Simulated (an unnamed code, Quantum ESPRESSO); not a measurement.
# 1T-PtSe2, 1 layer: simulated STM images, part 2 of 4

Wanted: constant-height and constant-current maps of 1T-PtSe2, 1 layer.

Quantum ESPRESSO 7.5; plane-wave DFT, LDA, GBRV ultrasoft pseudopotentials; geometry and cross-check by the unnamed code with PAW datasets.

So far. Step 2 (Relaxation with the unnamed code): The relaxation lowers the energy by 122 meV an atom.

### Step 3. Self-consistent run

Both faces are alike, so no dipole correction is needed.

Level of this step: plane-wave DFT, LDA, GBRV ultrasoft pseudopotentials (Quantum ESPRESSO 7.5).

File scf.in:

```
&control
  prefix = 'scf'
  outdir = './out'
  pseudo_dir = './pseudo'
  calculation = 'scf'
  tprnfor = .true.
/
&system
  ibrav = 0
  nat = 3
  ntyp = 2
  ecutwfc = 40
  ecutrho = 200
  occupations = 'smearing'
  smearing = 'gaussian'
  degauss = 0.01
/
&electrons
  conv_thr = 1e-07
  mixing_beta = 0.4
  electron_maxstep = 120
  mixing_mode = 'local-TF'
/
ATOMIC_SPECIES
  Se  78.9710  se_lda_v1.uspp.F.UPF
  Pt  195.0840  pt_lda_v1.4.uspp.F.UPF
CELL_PARAMETERS angstrom
  3.75000000000482 0.00000000000000 0.00000000000000
  -1.87500000000241 3.24759526419582 0.00000000000000
  0.00000000000000 0.00000000000000 18.26771779550000
ATOMIC_POSITIONS crystal
  Se  0.666666666667 0.333333333333 0.428475831046
  Pt  0.000000000000 0.000000000000 0.500000000000
  Se  0.333333333333 0.666666666667 0.571524168954
K_POINTS automatic
  12 12 1 0 0 0
```

On the command line:

```bash
$ OMP_NUM_THREADS=1 mpirun -n 4 pw.x -nk 4 -in scf.in > scf.out
```

Log:

```text
Program PWSCF v.7.5 starts
[citation notice left out]

     Parallel version (MPI & OpenMP), running on       4 processor cores
     Number of MPI processes:                 4
     Threads/MPI process:                     1

     MPI processes distributed on     1 nodes
[...]
Current dimensions of program PWSCF are:
     Max number of different atomic species (ntypx) = 10
     Max number of k-points (npk) =  40000
     Max angular momentum in pseudopotentials (lmaxx) =  4
     Message from routine setup:
     using ibrav=0 with symmetry is DISCOURAGED, use correct ibrav instead

     K-points division:     npool     =       4
     Subspace diagonalization in iterative solution of the eigenvalue problem:
     a serial algorithm will be used

     G-vector sticks info
     --------------------
     sticks:   dense  smooth     PW     G-vecs:    dense   smooth      PW
     Sum         685     559    163                71627    51409    8409

     Using Slab Decomposition

     bravais-lattice index     =            0
     lattice parameter (alat)  =       7.0865  a.u.
     unit-cell volume          =    1501.3227 (a.u.)^3
     number of atoms/cell      =            3
     number of atomic types    =            2
     number of electrons       =        28.00
     number of Kohn-Sham states=           18
     kinetic-energy cutoff     =      40.0000  Ry
     charge density cutoff     =     200.0000  Ry
     scf convergence threshold =      1.0E-07
     mixing beta               =       0.4000
     number of iterations used =            8  local-TF  mixing
     Exchange-correlation=  SLA  PZ   NOGX NOGC
                           (   1   1   0   0   0   0   0)

     celldm(1)=   7.086473  celldm(2)=   0.000000  celldm(3)=   0.000000
     celldm(4)=   0.000000  celldm(5)=   0.000000  celldm(6)=   0.000000

     crystal axes: (cart. coord. in units of alat)
               a(1) = (   1.000000   0.000000   0.000000 )
               a(2) = (  -0.500000   0.866025   0.000000 )
               a(3) = (   0.000000   0.000000   4.871391 )

     reciprocal axes: (cart. coord. in units 2 pi/alat)
               b(1) = (  1.000000  0.577350 -0.000000 )
               b(2) = (  0.000000  1.154701  0.000000 )
               b(3) = (  0.000000 -0.000000  0.205280 )

     PseudoPot. # 1 for Se read from file:
     ./pseudo/se_lda_v1.uspp.F.UPF
     Pseudo is Ultrasoft + core correction, Zval =  6.0
     Generated by new atomic code, or converted to UPF format
     Using radial grid of  877 points,  6 beta functions with:
                l(1) =   0
                l(2) =   0
                l(3) =   1
                l(4) =   1
                l(5) =   2
                l(6) =   2
     Q(r) pseudized with  8 coefficients,  rinner =    1.300   1.300   1.300
                                                       1.300   1.300

     PseudoPot. # 2 for Pt read from file:
     ./pseudo/pt_lda_v1.4.uspp.F.UPF
     Pseudo is Ultrasoft + core correction, Zval = 16.0
     Generated by new atomic code, or converted to UPF format
     Using radial grid of  985 points,  6 beta functions with:
                l(1) =   0
                l(2) =   0
                l(3) =   1
                l(4) =   1
                l(5) =   2
                l(6) =   2
     Q(r) pseudized with  8 coefficients,  rinner =    1.300   1.300   1.300
                                                       1.300   1.300

     atomic species   valence    mass     pseudopotential
     Se                6.00    78.97100     Se( 1.00)
     Pt               16.00   195.08400     Pt( 1.00)

     12 Sym. Ops., with inversion, found

   Cartesian axes

     site n.     atom                  positions (alat units)
         1        Se     tau(   1) = (   0.5000000   0.2886751   2.0872735  )
         2        Pt     tau(   2) = (   0.0000000   0.0000000   2.4356957  )
         3        Se     tau(   3) = (  -0.0000000   0.5773503   2.7841179  )

     number of k points=    19  Gaussian smearing, width (Ry)=  0.0100
                       cart. coord. in units 2pi/alat
        k(    1) = (   0.0000000   0.0000000   0.0000000), wk =   0.0138889
        k(    2) = (   0.0000000   0.0962250   0.0000000), wk =   0.0833333
        k(    3) = (   0.0000000   0.1924501   0.0000000), wk =   0.0833333
        k(    4) = (   0.0000000   0.2886751   0.0000000), wk =   0.0833333
        k(    5) = (   0.0000000   0.3849002   0.0000000), wk =   0.0833333
        k(    6) = (   0.0000000   0.4811252   0.0000000), wk =   0.0833333
        k(    7) = (   0.0000000  -0.5773503   0.0000000), wk =   0.0416667
        k(    8) = (   0.0833333   0.1443376   0.0000000), wk =   0.0833333
        k(    9) = (   0.0833333   0.2405626   0.0000000), wk =   0.1666667
        k(   10) = (   0.0833333   0.3367877   0.0000000), wk =   0.1666667
[...]
k(   19) = (   0.3333333   0.5773503   0.0000000), wk =   0.0277778

     Dense  grid:    71627 G-vectors     FFT dimensions: (  32,  32, 160)

     Smooth grid:    51409 G-vectors     FFT dimensions: (  30,  30, 144)

     Initial potential from superposition of free atoms

     starting charge      27.4999, renormalised to      28.0000

     negative rho (up, down):  1.810E-01 0.000E+00
     Starting wfcs are   20 randomized atomic wfcs

     Self-consistent Calculation

     iteration #  1     ecut=    40.00 Ry     beta= 0.40
     Davidson diagonalization with overlap
     ethr =  1.00E-02,  avg # of iterations =  4.7

     negative rho (up, down):  1.674E-01 0.000E+00

     total energy              =    -297.25720052 Ry
     estimated scf accuracy    <       1.96128037 Ry

     iteration #  2     ecut=    40.00 Ry     beta= 0.40
[...]
negative rho (up, down):  1.632E-01 0.000E+00

[...]
total energy              =    -297.14638885 Ry
     estimated scf accuracy    <       0.49312567 Ry

     iteration #  3     ecut=    40.00 Ry     beta= 0.40
[...]
negative rho (up, down):  1.729E-01 0.000E+00

[...]
total energy              =    -297.24189864 Ry
     estimated scf accuracy    <       0.02211061 Ry

     iteration #  4     ecut=    40.00 Ry     beta= 0.40
[...]
negative rho (up, down):  1.771E-01 0.000E+00

[...]
total energy              =    -297.24617533 Ry
     estimated scf accuracy    <       0.01306997 Ry

     iteration #  5     ecut=    40.00 Ry     beta= 0.40
[...]
negative rho (up, down):  1.754E-01 0.000E+00

[...]
total energy              =    -297.24700580 Ry
     estimated scf accuracy    <       0.00091425 Ry

     iteration #  6     ecut=    40.00 Ry     beta= 0.40
[...]
negative rho (up, down):  1.739E-01 0.000E+00

[...]
total energy              =    -297.24717555 Ry
     estimated scf accuracy    <       0.00011917 Ry

     iteration #  7     ecut=    40.00 Ry     beta= 0.40
[...]
negative rho (up, down):  1.725E-01 0.000E+00

[...]
total energy              =    -297.24719853 Ry
     estimated scf accuracy    <       0.00004126 Ry

     iteration #  8     ecut=    40.00 Ry     beta= 0.40
[...]
negative rho (up, down):  1.709E-01 0.000E+00

[...]
total energy              =    -297.24716147 Ry
     estimated scf accuracy    <       0.00010988 Ry

     iteration #  9     ecut=    40.00 Ry     beta= 0.40
[...]
negative rho (up, down):  1.708E-01 0.000E+00

[...]
total energy              =    -297.24717492 Ry
     estimated scf accuracy    <       0.00000166 Ry

     iteration # 10     ecut=    40.00 Ry     beta= 0.40
[...]
negative rho (up, down):  1.707E-01 0.000E+00

[...]
total energy              =    -297.24717560 Ry
     estimated scf accuracy    <       0.00000051 Ry

     iteration # 11     ecut=    40.00 Ry     beta= 0.40
[...]
negative rho (up, down):  1.708E-01 0.000E+00

[...]
End of self-consistent calculation

          k = 0.0000 0.0000 0.0000 (  6411 PWs)   bands (ev):

   -54.3460 -54.3460 -54.2737 -15.6303 -13.8591  -6.6921  -6.6921  -6.6344
    -4.4275  -4.4275  -2.8499  -2.2470  -1.6769  -1.6769   1.2634   1.2634
     2.7683   3.6477

          k = 0.0000 0.0962 0.0000 (  6397 PWs)   bands (ev):

   -54.3467 -54.3462 -54.2736 -15.5577 -13.8650  -6.7023  -6.6479  -6.5625
    -4.5335  -4.4822  -3.1129  -2.1136  -1.7117  -1.6738   0.7645   1.1519
     3.0637   3.8966

          k = 0.0000 0.1925 0.0000 (  6389 PWs)   bands (ev):

   -54.3486 -54.3466 -54.2733 -15.3493 -13.8826  -6.7089  -6.5300  -6.3633
    -4.9210  -4.5949  -3.5756  -1.8665  -1.8049  -1.7461  -0.0729   0.9511
     3.6817   4.1877

          k = 0.0000 0.2887 0.0000 (  6400 PWs)   bands (ev):

   -54.3513 -54.3473 -54.2729 -15.0355 -13.9107  -6.6974  -6.3854  -6.1638
    -5.4638  -4.6509  -3.8300  -2.2301  -2.0258  -1.8491  -0.3416   0.8631
     3.7650   4.3239

          k = 0.0000 0.3849 0.0000 (  6414 PWs)   bands (ev):

   -54.3539 -54.3480 -54.2725 -14.6742 -13.9470  -6.9609  -6.2809  -6.1644
    -5.4008  -4.5373  -3.8935  -2.9955  -2.5061  -2.1848   0.0628   0.9083
     3.2154   4.8061

          k = 0.0000 0.4811 0.0000 (  6430 PWs)   bands (ev):

   -54.3559 -54.3484 -54.2723 -14.3560 -13.9922  -7.4625  -6.2423  -5.8676
    -5.2062  -4.2242  -3.7852  -3.6651  -3.0688  -2.6564   0.4981   0.9864
     2.9666   4.5952

[...]
the Fermi energy is    -0.9967 ev

!    total energy              =    -297.24717567 Ry
     estimated scf accuracy    <       0.00000002 Ry
     smearing contrib. (-TS)   =      -0.00000000 Ry
     internal energy E=F+TS    =    -297.24717567 Ry

     The total energy is F=E-TS. E is the sum of the following terms:
     one-electron contribution =    -919.25886273 Ry
     hartree contribution      =     463.19793557 Ry
     xc contribution           =    -115.22418825 Ry
     ewald contribution        =     274.03793974 Ry

     convergence has been achieved in  11 iterations

     negative rho (up, down):  1.708E-01 0.000E+00

     Forces acting on atoms (cartesian axes, Ry/au):

     atom    1 type  1   force =     0.00000000    0.00000000    0.02682321
     atom    2 type  2   force =    -0.00000000    0.00000000    0.00000000
     atom    3 type  1   force =     0.00000000    0.00000000   -0.02682321

     Total force =     0.037934     Total SCF correction =     0.000044

[...]
=------------------------------------------------------------------------------=
   JOB DONE.
=------------------------------------------------------------------------------=
```

Numbers from this step:

* free energy: -4044.2539 eV
* Fermi energy: -0.9967 eV

### Step 4. Potential by pp.x

The electrostatic potential (plot_num = 11) is written and averaged over planes.

File pot.in:

```
&inputpp
  prefix = 'scf'
  outdir = './out'
  filplot = 'pot.dat'
  plot_num = 11
/
```

On the command line:

```bash
$ OMP_NUM_THREADS=1 mpirun -n 4 pp.x -in pot.in > pot.out
```

Log:

```text
[banner, memory and clock lines left out]
Program POST-PROC v.7.5 starts

          URL

     ./out/scf.save/

     IMPORTANT: XC functional enforced from input :
     Exchange-correlation= PZ
                           (   1   1   0   0   0   0   0)
     Any further DFT definition will be discarded
     Please, verify this is what you really want

     negative rho (up, down):  1.708E-01 0.000E+00

     Calling punch_plot, plot_num =  11
     Writing data to file  pot.dat
     Message from routine chdens:
     namelist plot not found or invalid, exiting
```

Read from the output:

| Item | Value |
| --- | --- |
| slope of the potential above | 6.36e-5 eV/Å |
| upper vacuum line continued to the top atoms, over the Fermi level | 5.298 eV |
| slope of the potential below | -4.70e-5 eV/Å |
| lower vacuum line continued to the bottom atoms, over the Fermi level | 5.298 eV |
| vacuum level at the upper face over a Fermi level inside the gap | 5.299 eV |
| vacuum level at the lower face over a Fermi level inside the gap | 5.299 eV |

Electrostatic potential energy of an electron; zero at the Fermi level, which the smearing puts inside the gap. Table of potential energy, planar mean by z:

| z (Å) | potential energy, planar mean (eV) |
| --- | --- |
| 0 | 5.30 |
| 1 | 5.30 |
| 2 | 5.30 |
| 3 | 5.30 |
| 4 | 5.30 |
| 5 | 5.29 |
| 6 | 5.09 |
| 7 | 1.56 |
| 8 | -11.8 |
| 9 | -12.7 |
| 10 | -8.82 |
| 11 | -2.79 |
| 12 | 4.86 |
| 13 | 5.27 |
| 14 | 5.30 |
| 15 | 5.30 |
| 16 | 5.30 |
| 17 | 5.30 |
| 18 | 5.30 |

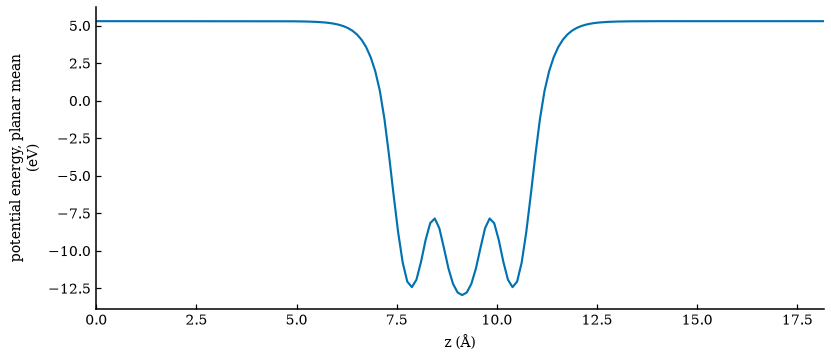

Potential energy, planar mean against z.

The vacuum is flat to 0.1 meV/Å, so its level is well defined. Inside the slab the curve depends on the local part of the pseudopotentials; only the vacuum level has a meaning of its own.

### Step 5. Denser mesh at fixed density

An energy window needs more k-points and empty bands than the ground state, and tightly converged tails in the vacuum.

nscf.in is the input of step 3 with these lines changed:

```diff
@@ -1,7 +1,6 @@
 &control
-  prefix = 'scf'
+  prefix = 'nscf'
   outdir = './out'
   pseudo_dir = './pseudo'
-  calculation = 'scf'
-  tprnfor = .true.
+  calculation = 'nscf'
 /
@@ -16,5 +15,6 @@
   degauss = 0.01
+  nbnd = 21
 /
 &electrons
-  conv_thr = 1e-07
+  conv_thr = 1e-09
   mixing_beta = 0.4
@@ -22,2 +22,3 @@
   mixing_mode = 'local-TF'
+  diago_full_acc = .true.
 /
@@ -35,2 +36,2 @@
 K_POINTS automatic
-  12 12 1 0 0 0
+  18 18 1 0 0 0
```

On the command line:

```bash
$ cp -r out/scf.save out/nscf.save
$ cp out/scf.xml out/nscf.xml
$ OMP_NUM_THREADS=1 mpirun -n 4 pw.x -nk 1 -in nscf.in > nscf.out
```

Log:

```text
[banner, memory and clock lines left out]
Program PWSCF v.7.5 starts
[citation notice left out]

[...]
Message from routine setup:
[...]
bravais-lattice index     =            0
     lattice parameter (alat)  =       7.0865  a.u.
     unit-cell volume          =    1501.3227 (a.u.)^3
     number of atoms/cell      =            3
     number of atomic types    =            2
     number of electrons       =        28.00
     number of Kohn-Sham states=           21
     kinetic-energy cutoff     =      40.0000  Ry
     charge density cutoff     =     200.0000  Ry
     Exchange-correlation=  SLA  PZ   NOGX NOGC
                           (   1   1   0   0   0   0   0)

[...]
PseudoPot. # 1 for Se read from file:
     ./pseudo/se_lda_v1.uspp.F.UPF
     Pseudo is Ultrasoft + core correction, Zval =  6.0
     Generated by new atomic code, or converted to UPF format
     Using radial grid of  877 points,  6 beta functions with:
                l(1) =   0
                l(2) =   0
                l(3) =   1
                l(4) =   1
                l(5) =   2
                l(6) =   2
     Q(r) pseudized with  8 coefficients,  rinner =    1.300   1.300   1.300
                                                       1.300   1.300

     PseudoPot. # 2 for Pt read from file:
     ./pseudo/pt_lda_v1.4.uspp.F.UPF
     Pseudo is Ultrasoft + core correction, Zval = 16.0
     Generated by new atomic code, or converted to UPF format
     Using radial grid of  985 points,  6 beta functions with:
                l(1) =   0
                l(2) =   0
                l(3) =   1
                l(4) =   1
                l(5) =   2
                l(6) =   2
     Q(r) pseudized with  8 coefficients,  rinner =    1.300   1.300   1.300
                                                       1.300   1.300

     atomic species   valence    mass     pseudopotential
     Se                6.00    78.97100     Se( 1.00)
     Pt               16.00   195.08400     Pt( 1.00)

     12 Sym. Ops., with inversion, found

[...]
number of k points=    37  Gaussian smearing, width (Ry)=  0.0100
[...]
Dense  grid:    71627 G-vectors     FFT dimensions: (  32,  32, 160)

     Smooth grid:    51409 G-vectors     FFT dimensions: (  30,  30, 144)

     The potential is recalculated from file :
     ./out/nscf.save/charge-density

     negative rho (up, down):  1.708E-01 0.000E+00
     Starting wfcs are   20 randomized atomic wfcs +    1 random wfcs

     Band Structure Calculation
     Davidson diagonalization with overlap
     c_bands:  1 eigenvalues not converged

     ethr =  3.57E-12,  avg # of iterations = 92.1

     End of band structure calculation

          k = 0.0000 0.0000 0.0000 (  6411 PWs)   bands (ev):

   -54.3448 -54.3448 -54.2724 -15.6305 -13.8595  -6.6917  -6.6917  -6.6342
    -4.4267  -4.4267  -2.8495  -2.2472  -1.6772  -1.6772   1.2635   1.2635
     2.7683   3.6468   3.9708   4.0098   5.2848

          k = 0.0000 0.0642 0.0000 (  6387 PWs)   bands (ev):

   -54.3451 -54.3448 -54.2724 -15.5981 -13.8621  -6.6968  -6.6718  -6.6021
    -4.4721  -4.4522  -2.9748  -2.1855  -1.6930  -1.6738   1.0169   1.2104
     2.9069   3.7959   4.0673   4.1061   5.3118

[...]
the Fermi energy is    -0.9645 ev
     (compare with:    -0.9967 eV, computed in scf)

[...]
```

This step gave:

- Fermi energy: -0.9645 eV

(Part 2 of 4 ends here.)

[Logs are printed without paths, hosts, clocks, repeated set-up lines and the standing remarks that a program may print on its own settings, such as how far it seeks lower states.]

[Hosts, paths, dates, database ids (printed as entryN), source tags and the programs' standing remarks are cut or masked in the printed files.]

[Maps of the electrostatic potential energy from the unnamed code leave out the sawtooth potential of an applied field or a dipole correction, so their vacuum need not be flat; planar profiles and work functions include it.]
